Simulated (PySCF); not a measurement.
## Run report: C3H4BrO (charge +1), single-point calculation

C3H4BrO, charge +1, multiplicity 3, SMILES CC(Br)C#[O+], computed with PBE0/aug-cc-pVDZ, UKS (PySCF 2.14.0).

The geometry is that of the parent species in another charge or spin state. The geometry comes from this level: GFN2-xTB.

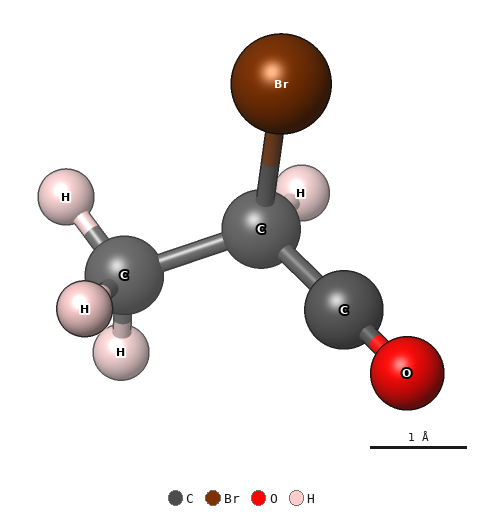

The structure as given in the input (ball-and-stick view, seen at a tilt). Bond lengths as drawn: Br–C 2.06 Å, C–C 1.40 to 1.52 Å, C–H 1.09 to 1.10 Å and C–O 1.12 Å.

Input file (calc.py):
```python
from pyscf import gto, dft

mol = gto.M(
    atom='''
C   -0.426400  -0.984800  -0.162810
C   -0.052160   0.382570   0.389530
Br   1.757930   0.404470   1.377520
C    0.360860   1.334490  -0.543770
O    0.743630   2.065000  -1.299270
H   -0.530520  -1.682770   0.665710
H    0.325320  -1.367230  -0.848970
H   -1.383860  -0.919820  -0.678820
H   -0.794800   0.768090   1.100900
''',
    max_memory=1860,
    verbose=3,
    spin=2,
    charge=1,
    basis='aug-cc-pvdz',
)

calc0 = dft.UKS(mol)
calc0.xc = 'pbe0'
calc0.conv_tol = 1e-10
calc0.grids.level = 2
calc0.kernel()
if not calc0.converged:
    calc0 = calc0.newton().run(calc0.mo_coeff, calc0.mo_occ)

etot = calc0.e_tot
print('Final energy', etot)
```

Hardware: 1 thread of Intel Xeon @ 2.50GHz (Skylake/Cascade Lake), 16 GiB of memory available, shared host.

Launch command:
```bash
OMP_NUM_THREADS=1 python calc.py
```

Output:
```
WARN: HOMO -0.126345271409541 >= LUMO -0.327197836171525

WARN: HOMO -0.436222833911587 >= LUMO -0.518055212464751

WARN: HOMO -0.406389180241359 >= LUMO -0.468632447001836

WARN: HOMO -0.390789094973357 >= LUMO -0.448305870819232

WARN: HOMO -0.389563968836488 >= LUMO -0.443109427393099

WARN: HOMO -0.39163206836336 >= LUMO -0.444991149810223

WARN: HOMO -0.39155626175221 >= LUMO -0.444601126995777

WARN: HOMO -0.39155827754645 >= LUMO -0.444334956286908

WARN: HOMO -0.391594035056208 >= LUMO -0.444355951848893

WARN: HOMO -0.391546946893167 >= LUMO -0.444271688933238

WARN: HOMO -0.391449084617962 >= LUMO -0.444031669833918

WARN: HOMO -0.391388746705198 >= LUMO -0.443541108961408

WARN: HOMO -0.391355081058337 >= LUMO -0.443508927154439

WARN: HOMO -0.391295985491252 >= LUMO -0.443769734587869

WARN: HOMO -0.391184747139823 >= LUMO -0.44120748230389

WARN: HOMO -0.391229430255337 >= LUMO -0.442328603642805

WARN: HOMO -0.391143997360137 >= LUMO -0.441572815076019

WARN: HOMO -0.391174271098733 >= LUMO -0.443163833814225

WARN: HOMO -0.391153474523805 >= LUMO -0.442851127235449

WARN: HOMO -0.391179759573113 >= LUMO -0.444108901631731

WARN: HOMO -0.391160119521025 >= LUMO -0.443707970624316

WARN: HOMO -0.391157934229428 >= LUMO -0.443669074060657

WARN: HOMO -0.391158484078074 >= LUMO -0.443675745593877

WARN: HOMO -0.391159796878453 >= LUMO -0.443705694066218

WARN: HOMO -0.391162389345926 >= LUMO -0.443707142090342

WARN: HOMO -0.39116093687551 >= LUMO -0.443702015331341

WARN: HOMO -0.391161293364572 >= LUMO -0.443700106903814

WARN: HOMO -0.391161339870715 >= LUMO -0.443700103775683

WARN: HOMO -0.391161275204283 >= LUMO -0.443700016768946

converged SCF energy = -2765.13244822235  <S^2> = 2.0040205  2S+1 = 3.0026791
Final energy -2765.132448222349
```

Summary:

| quantity | value |
| --- | --- |
| outcome | converged |
| total energy | −2765.132448 hartree |
| basis functions | 164 |
| ⟨S²⟩ | 2.004 |
| wall time | 75 s |
| peak memory | 1.2 GiB |

Remarks:

The record of the run, not the program, notes: dipole of an ion depends on the origin.
